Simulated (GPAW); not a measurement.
# PtSe: what the fields show

The calculation's input:

```
from ase import Atoms
from ase.dft.bandgap import bandgap
from ase.io import write
from ase.units import Bohr, GPa
from gpaw import GPAW, PW
from gpaw.elf import elf_from_dft_calculation

atoms = Atoms(['Pt', 'Se'],
              cell=[[0.0, 3.03744723, 3.03744723],
                    [3.03744723, 0.0, 3.03744723],
                    [3.03744723, 3.03744723, 0.0]],
              scaled_positions=[[0.0, 0.0, 0.0],
                                [0.25, 0.25, 0.25]],
              pbc=True)

calc = GPAW(mode=PW(510),
            xc='PBE',
            kpts={'size': (4, 4, 4), 'gamma': True},
            occupations={'name': 'fermi-dirac', 'width': 0.01},
            nbands=22,
            convergence={'density': 1e-05, 'energy': 1e-05},
            maxiter=150,
            txt='gpaw.txt')
atoms.calc = calc
energy = atoms.get_potential_energy()
forces = atoms.get_forces()
stress = atoms.get_stress()
calc.write('gs.gpw')
write('result.traj', atoms)
print(f'Energy: {energy:.6f} eV')
print('Forces (eV/A):')
print(forces.round(4))
print('Stress (GPa):', (stress / GPa).round(3))
print('Fermi level:', round(calc.get_fermi_level(), 4), 'eV')
print(f'Gap: {bandgap(calc)[0]:.4f} eV, direct: {bandgap(calc, direct=True)[0]:.4f} eV')

# fields on the real-space grid
write('density.cube', atoms, data=calc.get_pseudo_density() * Bohr**3)
write('potential.cube', atoms, data=calc.get_electrostatic_potential())
write('elf.cube', atoms, data=elf_from_dft_calculation(calc).data)
```

Launched as:

```sh
OMP_NUM_THREADS=1 python run.py
```

Below, planes, directions and counts refer to the conventional cell (a = 6.07 Å, b = 6.07 Å, c = 6.07 Å, α = 90.00°, β = 90.00°, γ = 90.00°).

Space group F-43m; a generated structure, not necessarily the stable one; built by placing these elements on a known structure type; computed pressure about −11 GPa in this cell.

All numbers below come from GPAW 26.7.0, Kohn-Sham DFT of a periodic cell, PBE, GPAW PAW data sets (gpaw-data 1.2.1).

The density is the valence pseudo-density of a PAW calculation; it isn't the true density close to the nuclei.

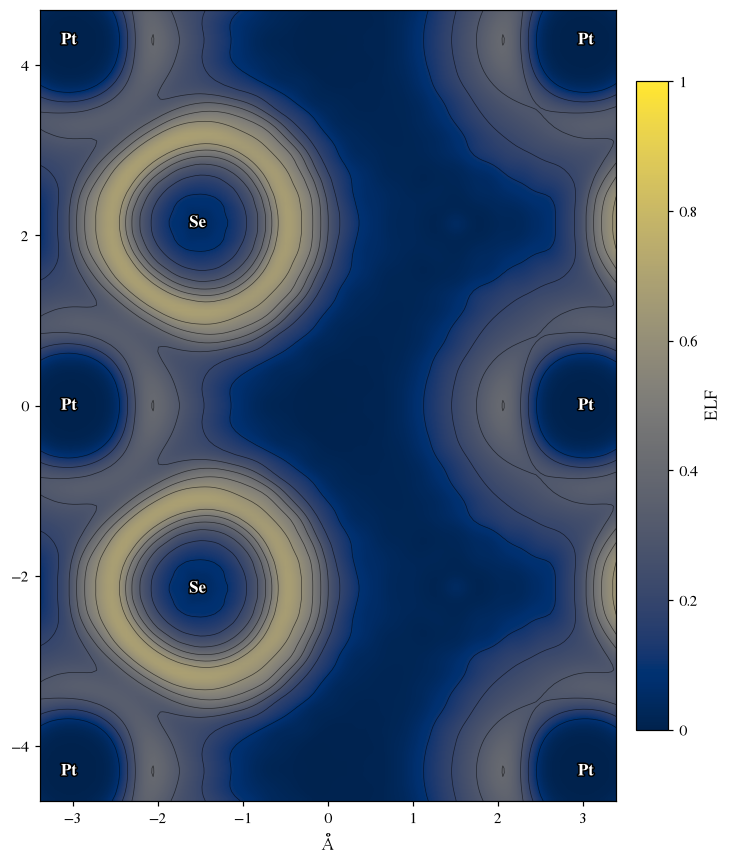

Figure 1. ELF on the (101) plane of the conventional cell.

Interpret the plot.

- The plane passes through Pt and Se nuclei.
- Pt–Se (2.63 Å): the ELF is about 0.40 at the midpoint.

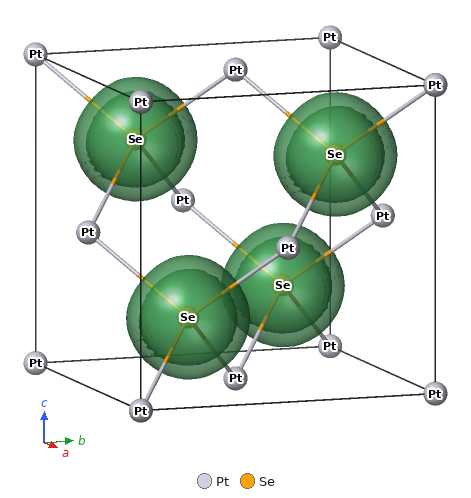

Figure 2. Isosurface of the electron localisation function at 0.6 (green), seen slightly off an axis. Only the valence region is drawn (cores and ρ < 0.01 e/Å³ removed). Sticks mark near contacts.

Identify the bonds, lone pairs and shells in this picture.

The surface consists of four regions wrapped around Se (the valence shell of each), counted in one cell of 8 atoms. Regions shared between cells count once.

Timing: the GPAW run behind this (2 atoms in its input) took 8.4 s of wall time on one thread of Arm Neoverse V1. The host was shared with other jobs, which can slow a run.
